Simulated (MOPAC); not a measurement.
**Excited-state calculation of SiBr₂ClF**

System: SiBr₂ClF.
Method: PM6-DH2, closed shell, dispersion DH2 (MOPAC 23.2.5).

The geometry comes from this level: PBE0-D4/def2-TZVP.

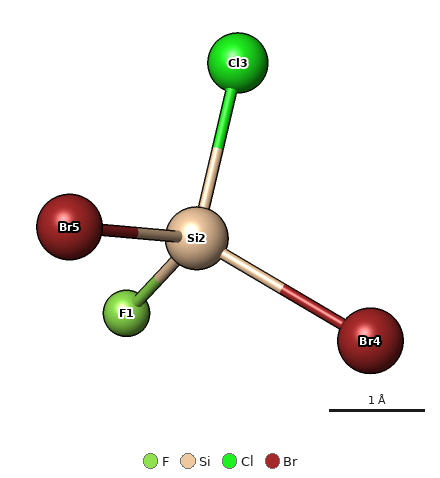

The structure (ball-and-stick view, seen at a tilt; atoms are numbered from 1 in the order of the input).

## Input (mol.mop)
```
PM6-DH2 MECI C.I.=(10,5) CIS 1SCF CHARGE=0 THREADS=1 AUX(PRECISION=6)


F     0.000000  0    0.000000  0    0.000000  0   0   0   0
Si    1.577391  1    0.000000  0    0.000000  0   1   0   0
Cl    2.018004  1  108.030610  1    0.000000  0   2   1   0
Br    2.181792  1  108.221460  1 -119.750870  1   2   1   3
Br    2.181737  1  108.223960  1  119.753320  1   2   1   3
```

Machine: 1 thread of Arm Neoverse N1, 98 GiB of memory available, shared host.

Launch command:
```bash
mopac mol.mop
```

## Log
```
MOPAC v23.2.5
PM6-DH2 CALCULATION RESULTS

 *  PM6-DH2    - CORRECT DISPERSION AND HYDROGEN BOND TERMS USING PM6-DH2
 *  CIS        - C.I. USES 1 ELECTRON EXCITATIONS ONLY
 *
 *
 *
 *                 CHARGE ON SYSTEM = 0
 *
 *
 *
 *  C.I.=(N,M) - 5 DOUBLY FILLED LEVELS USED IN A C.I. INVOLVING 10 M.O.'S
 *  1SCF       - DO 1 SCF AND THEN STOP
 *  THREADS=1  - MULTI-THREADING NOT USED
 *  AUX        - OUTPUT AUXILIARY INFORMATION
 *  MECI       - M.E.C.I. WORKING TO BE PRINTED
PM6-DH2 MECI C.I.=(10,5) CIS 1SCF CHARGE=0 THREADS=1 AUX(PRECISION=6)

  ATOM    CHEMICAL      BOND LENGTH      BOND ANGLE     TWIST ANGLE
 NUMBER    SYMBOL       (ANGSTROMS)      (DEGREES)       (DEGREES)
   (I)                     NA:I           NB:NA:I       NC:NB:NA:I       NA    NB    NC
     1       F          0.00000000       0.0000000       0.0000000        0     0     0
     2      Si          1.57739100  *    0.0000000       0.0000000        1     0     0
     3      Cl          2.01800400  *  108.0306100  *    0.0000000        2     1     0
     4      Br          2.18179200  *  108.2214600  * -119.7508700  *     2     1     3
     5      Br          2.18173700  *  108.2239600  *  119.7533200  *     2     1     3

          CARTESIAN COORDINATES

    NO.       ATOM           X           Y           Z

     1         F          0.0000      0.0000      0.0000
     2        Si          1.5774      0.0000      0.0000
     3        Cl          2.2020      1.9189      0.0000
     4        Br          2.2596     -1.0284     -1.7992
     5        Br          2.2597     -1.0284      1.7991

           Empirical Formula: F Si Cl Br2  =     5 atoms

      MOLECULAR POINT GROUP   :   Cs

      RHF CALCULATION, NO. OF DOUBLY OCCUPIED LEVELS = 16

          *********************************************
          *                                           *
          *                 WARNING                   *
          *                                           *
          *********************************************

          Dispersion parameters missing for Silicon

          *********************************************
          *                                           *
          *              END OF WARNING               *
          *                                           *
          *********************************************

 -------------------------------------------------------------------------------
 PM6-DH2 MECI C.I.=(10,5) CIS 1SCF CHARGE=0 THREADS=1 AUX(PRECISION=6)

     1SCF WAS SPECIFIED, SO BFGS WAS NOT USED
     SCF FIELD WAS ACHIEVED

                              PM6-DH2 CALCULATION

          FINAL HEAT OF FORMATION =       -180.85360 KCAL/MOL =    -756.69145 KJ/MOL

          COSMO AREA              =        143.05 SQUARE ANGSTROMS
          COSMO VOLUME            =        138.59 CUBIC ANGSTROMS

          IONIZATION POTENTIAL    =         10.829208 EV          STATE:   1 SINGLET A'
          HOMO LUMO ENERGIES (EV) =        -10.829 -1.412
          NO. OF FILLED LEVELS    =         16
          MOLECULAR WEIGHT        =        242.3449         POINT GROUP:  Cs

          MOLECULAR DIMENSIONS (Angstroms)

            Atom       Atom       Distance
           Br     5   Br     4     3.59834
           Cl     3   Br     5     2.94786
           Cl     3    F     1     2.23911

          SCF CALCULATIONS        =          1

          WALL-CLOCK TIME         =      0.094 SECONDS
          COMPUTATION TIME        =      0.089 SECONDS

  ATOM    CHEMICAL      BOND LENGTH      BOND ANGLE     TWIST ANGLE
 NUMBER    SYMBOL       (ANGSTROMS)      (DEGREES)       (DEGREES)
   (I)                     NA:I           NB:NA:I       NC:NB:NA:I       NA    NB    NC
     1       F          0.00000000       0.0000000       0.0000000        0     0     0
     2      Si          1.57739100  *    0.0000000       0.0000000        1     0     0
     3      Cl          2.01800400  *  108.0306100  *    0.0000000        2     1     0
     4      Br          2.18179200  *  108.2214600  * -119.7508700  *     2     1     3
     5      Br          2.18173700  *  108.2239600  *  119.7533200  *     2     1     3

                             CARTESIAN COORDINATES

   1    F        0.000000000     0.000000000     0.000000000
   2   Si        1.577391000     0.000000000     0.000000000
   3   Cl        2.202013784     1.918902426     0.000000000
   4   Br        2.259617082    -1.028379476    -1.799227489
   5   Br        2.259690306    -1.028415712     1.799112314

           Empirical Formula: F Si Cl Br2  =     5 atoms

      MOLECULAR POINT GROUP   :   Cs

                  EIGENVALUES
 -41.37733 -28.03197 -27.91310 -26.54712 -19.04970 -16.45705 -16.40716 -15.48903
 -13.47465 -13.09350 -12.69522 -11.84882 -11.66709 -11.43081 -11.10214 -10.82921
  -1.41222  -0.41715  -0.27105  -0.11364   0.56570   0.63033   0.95142   1.18661
   3.11451  87.47367  87.60024  87.62178  88.04258  88.04322 111.51864 111.79482
 111.81380 112.99299 113.01630 113.53740 113.56799 114.47212 114.58835 114.79475

              NET ATOMIC CHARGES AND DIPOLE CONTRIBUTIONS

  ATOM NO.   TYPE          CHARGE      No. of ELECS.   s-Pop       p-Pop       d-Pop
    1          F          -0.286869        7.2869     1.93053     5.35634
    2         Si           0.680798        3.3192     0.98817     1.27284     1.05819
    3         Cl          -0.113488        7.1135     1.99252     5.11837     0.00259
    4         Br          -0.140240        7.1402     1.95448     5.18201     0.00376
    5         Br          -0.140201        7.1402     1.95447     5.18198     0.00376
 DIPOLE           X         Y         Z       TOTAL
 POINT-CHG.     0.914     0.339     0.000     0.975
 HYBRID        -0.246    -0.378    -0.000     0.451
 SUM            0.668    -0.039     0.000     0.669

          ATOMIC ORBITAL ELECTRON POPULATIONS

     Atom    s        px        py        pz      x^2-y^2     xz        z^2       yz        xy
    1  F   1.93053   1.62384   1.86567   1.86682
    2 Si   0.98817   0.35215   0.46216   0.45852   0.27794   0.17723   0.21748   0.19303   0.19251
    3 Cl   1.99252   1.81145   1.44948   1.85745   0.00088   0.00006   0.00038   0.00061   0.00066
    4 Br   1.95448   1.83025   1.77679   1.57497   0.00036   0.00075   0.00122   0.00115   0.00029
    5 Br   1.95447   1.83022   1.77677   1.57499   0.00036   0.00075   0.00122   0.00115   0.00029

          MULTI-ELECTRON CONFIGURATION INTERACTION CALCULATION

          COMPONENT OF SPIN  =  0.0

           NO OF CONFIGURATIONS CONSIDERED = 51

 CONFIGURATIONS CONSIDERED IN C.I.
 M.O. NUMBER :        12  13  14  15  16  17  18  19  20  21
          ENERGY

              1        1   1   1   1   1   0   0   0   0   0
         -0.0000       1   1   1   1   1   0   0   0   0   0

              2        1   1   1   1   1   0   0   0   0   0
          4.6991       1   1   1   1   0   1   0   0   0   0

              3        1   1   1   1   1   0   0   0   0   0
          5.8892       1   1   1   1   0   0   1   0   0   0

              4        1   1   1   1   1   0   0   0   0   0
          6.0449       1   1   1   1   0   0   0   1   0   0

              5        1   1   1   1   1   0   0   0   0   0
          6.5285       1   1   1   1   0   0   0   0   1   0

              6        1   1   1   1   1   0   0   0   0   0
          7.0838       1   1   1   1   0   0   0   0   0   1

              7        1   1   1   1   1   0   0   0   0   0
          4.9600       1   1   1   0   1   1   0   0   0   0

              8        1   1   1   1   1   0   0   0   0   0
          6.1169       1   1   1   0   1   0   1   0   0   0

              9        1   1   1   1   1   0   0   0   0   0
          6.3121       1   1   1   0   1   0   0   1   0   0

             10        1   1   1   1   1   0   0   0   0   0
          6.6715       1   1   1   0   1   0   0   0   1   0

             11        1   1   1   1   1   0   0   0   0   0
          7.3460       1   1   1   0   1   0   0   0   0   1

             12        1   1   1   1   1   0   0   0   0   0
          5.2523       1   1   0   1   1   1   0   0   0   0

             13        1   1   1   1   1   0   0   0   0   0
          6.4988       1   1   0   1   1   0   1   0   0   0

             14        1   1   1   1   1   0   0   0   0   0
          6.5560       1   1   0   1   1   0   0   1   0   0

             15        1   1   1   1   1   0   0   0   0   0
          6.6834       1   1   0   1   1   0   0   0   1   0

             16        1   1   1   1   1   0   0   0   0   0
          7.5757       1   1   0   1   1   0   0   0   0   1

             17        1   1   1   1   1   0   0   0   0   0
          5.6580       1   0   1   1   1   1   0   0   0   0

             18        1   1   1   1   1   0   0   0   0   0
          6.5042       1   0   1   1   1   0   1   0   0   0

             19        1   1   1   1   1   0   0   0   0   0
          6.7285       1   0   1   1   1   0   0   1   0   0

             20        1   1   1   1   1   0   0   0   0   0
          6.8797       1   0   1   1   1   0   0   0   1   0

             21        1   1   1   1   1   0   0   0   0   0
          7.6792       1   0   1   1   1   0   0   0   0   1

             22        1   1   1   1   1   0   0   0   0   0
          5.6958       0   1   1   1   1   1   0   0   0   0

             23        1   1   1   1   1   0   0   0   0   0
          6.8177       0   1   1   1   1   0   1   0   0   0

             24        1   1   1   1   1   0   0   0   0   0
          7.0410       0   1   1   1   1   0   0   1   0   0

             25        1   1   1   1   1   0   0   0   0   0
          7.2447       0   1   1   1   1   0   0   0   1   0

             26        1   1   1   1   1   0   0   0   0   0
          7.9595       0   1   1   1   1   0   0   0   0   1

             27        1   1   1   1   0   1   0   0   0   0
          4.6991       1   1   1   1   1   0   0   0   0   0

             28        1   1   1   1   0   0   1   0   0   0
          5.8892       1   1   1   1   1   0   0   0   0   0

             29        1   1   1   1   0   0   0   1   0   0
          6.0449       1   1   1   1   1   0   0   0   0   0

             30        1   1   1   1   0   0   0   0   1   0
          6.5285       1   1   1   1   1   0   0   0   0   0

             31        1   1   1   1   0   0   0   0   0   1
          7.0838       1   1   1   1   1   0   0   0   0   0

             32        1   1   1   0   1   1   0   0   0   0
          4.9600       1   1   1   1   1   0   0   0   0   0

             33        1   1   1   0   1   0   1   0   0   0
          6.1169       1   1   1   1   1   0   0   0   0   0

             34        1   1   1   0   1   0   0   1   0   0
          6.3121       1   1   1   1   1   0   0   0   0   0

             35        1   1   1   0   1   0   0   0   1   0
          6.6715       1   1   1   1   1   0   0   0   0   0

             36        1   1   1   0   1   0   0   0   0   1
          7.3460       1   1   1   1   1   0   0   0   0   0

             37        1   1   0   1   1   1   0   0   0   0
          5.2523       1   1   1   1   1   0   0   0   0   0

             38        1   1   0   1   1   0   1   0   0   0
          6.4988       1   1   1   1   1   0   0   0   0   0

             39        1   1   0   1   1   0   0   1   0   0
          6.5560       1   1   1   1   1   0   0   0   0   0

             40        1   1   0   1   1   0   0   0   1   0
          6.6834       1   1   1   1   1   0   0   0   0   0

             41        1   1   0   1   1   0   0   0   0   1
          7.5757       1   1   1   1   1   0   0   0   0   0

             42        1   0   1   1   1   1   0   0   0   0
          5.6580       1   1   1   1   1   0   0   0   0   0

             43        1   0   1   1   1   0   1   0   0   0
          6.5042       1   1   1   1   1   0   0   0   0   0

             44        1   0   1   1   1   0   0   1   0   0
          6.7285       1   1   1   1   1   0   0   0   0   0

             45        1   0   1   1   1   0   0   0   1   0
          6.8797       1   1   1   1   1   0   0   0   0   0

             46        1   0   1   1   1   0   0   0   0   1
          7.6792       1   1   1   1   1   0   0   0   0   0

             47        0   1   1   1   1   1   0   0   0   0
          5.6958       1   1   1   1   1   0   0   0   0   0

             48        0   1   1   1   1   0   1   0   0   0
          6.8177       1   1   1   1   1   0   0   0   0   0

             49        0   1   1   1   1   0   0   1   0   0
          7.0410       1   1   1   1   1   0   0   0   0   0

             50        0   1   1   1   1   0   0   0   1   0
          7.2447       1   1   1   1   1   0   0   0   0   0

             51        0   1   1   1   1   0   0   0   0   1
          7.9595       1   1   1   1   1   0   0   0   0   0

  STATE       ENERGY (EV)        Q.N.  SPIN   SYMMETRY              POLARIZATION
         ABSOLUTE     RELATIVE                                X           Y           Z

    1+   -0.000000    0.000000     1+  SINGLET     A'
    2     4.404309    4.404309     1   TRIPLET     A"
    3     4.677857    4.677857     2   TRIPLET     A"
    4     4.725020    4.725020     1   SINGLET     A"        0.0000      0.0000      0.0184
    5     4.968026    4.968026     1   TRIPLET     A'
    6     4.990253    4.990253     2   SINGLET     A"        0.0000      0.0000      0.0190
    7     5.054256    5.054256     3   TRIPLET     A"
    8     5.300734    5.300734     2   SINGLET     A'        0.0025      0.0509      0.0000
    9     5.320506    5.320506     2   TRIPLET     A'
   10     5.696041    5.696041     4   TRIPLET     A"
   11     5.736253    5.736253     3   SINGLET     A'        0.0042      0.1227      0.0000
   12     5.797293    5.797293     3   SINGLET     A"        0.0000      0.0000      0.0392
   13     5.896923    5.896923     5   TRIPLET     A"
   14     5.918487    5.918487     4   SINGLET     A"        0.0000      0.0000      0.0994
   15     5.970982    5.970982     6   TRIPLET     A"
   16     6.021610    6.021610     3   TRIPLET     A'
   17     6.037139    6.037139     5   SINGLET     A"        0.0000      0.0000      0.0011
   18     6.093661    6.093661     6   SINGLET     A"        0.0000      0.0000      0.0520
   19     6.100388    6.100388     7   TRIPLET     A"
   20     6.287715    6.287715     4   TRIPLET     A'
   21     6.324097    6.324097     4   SINGLET     A'        0.0004      0.0580      0.0000
   22     6.404550    6.404550     5   TRIPLET     A'
   23     6.435605    6.435605     5   SINGLET     A'        0.0014      0.0002      0.0000
   24     6.465703    6.465703     8   TRIPLET     A"
   25     6.516892    6.516892     7   SINGLET     A"        0.0000      0.0000      0.1264
   26     6.577174    6.577174     8   SINGLET     A"        0.0000      0.0000      0.1857
   27     6.592540    6.592540     6   SINGLET     A'        0.0002      0.1149      0.0000
   28     6.622640    6.622640     6   TRIPLET     A'
   29     6.645207    6.645207     7   TRIPLET     A'
   30     6.651004    6.651004     9   TRIPLET     A"
   31     6.764859    6.764859     7   SINGLET     A'        0.0267      0.0695      0.0000
   32     6.828132    6.828132    10   TRIPLET     A"
   33     6.869294    6.869294     9   SINGLET     A"        0.0000      0.0000      0.0043
   34     6.902859    6.902859     8   TRIPLET     A'
   35     6.968778    6.968778     8   SINGLET     A'        0.0020      0.0086      0.0000
   36     7.150798    7.150798     9   SINGLET     A'        0.0005      0.1244      0.0000
   37     7.163331    7.163331     9   TRIPLET     A'
   38     7.212802    7.212802    10   SINGLET     A"        0.0000      0.0000      1.0035
   39     7.238741    7.238741    10   SINGLET     A'        0.0179      0.2390      0.0000
   40     7.312740    7.312740    10   TRIPLET     A'
   41     7.340893    7.340893    11   TRIPLET     A"
   42     7.417253    7.417253    11   TRIPLET     A'
   43     7.456470    7.456470    11   SINGLET     A'        0.0004      0.0651      0.0000
   44     7.472064    7.472064    11   SINGLET     A"        0.0000      0.0000      0.4522
   45     7.535963    7.535963    12   SINGLET     A'        0.0464      0.4054      0.0000
   46     7.653641    7.653641    12   TRIPLET     A"
   47     7.695552    7.695552    12   SINGLET     A"        0.0000      0.0000      0.1075
   48     7.715044    7.715044    12   TRIPLET     A'
   49     7.814370    7.814370    13   SINGLET     A'        0.0732      0.0236      0.0000
   50     8.024649    8.024649    13   TRIPLET     A"
   51     8.082211    8.082211    13   SINGLET     A"        0.0000      0.0000      0.0297
           The "+" symbol indicates the root used.

 *                    *
 * JOB ENDED NORMALLY *
 *                    *

 TOTAL JOB TIME:             0.17 SECONDS

 == MOPAC DONE ==
```

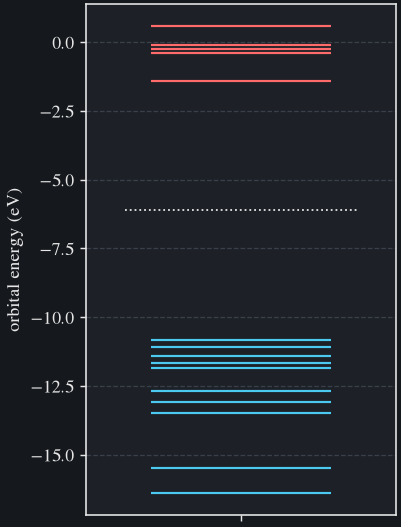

Orbital energies near the frontier; the dotted line parts filled from empty levels, and levels within 0.02 eV of each other stand side by side. Highest filled −10.83 eV, lowest empty −1.41 eV, 9.42 eV apart.

## Key numbers

| quantity | value |
| --- | --- |
| outcome | converged |
| heat of formation | −180.85 kcal/mol |
| basis functions | 40 |
| HOMO | −10.83 eV |
| LUMO | −1.41 eV |
| dipole moment | 0.67 D |
| peak memory | 0.12 GiB |

## Remarks

MOPAC's energies along a path are heats of formation.
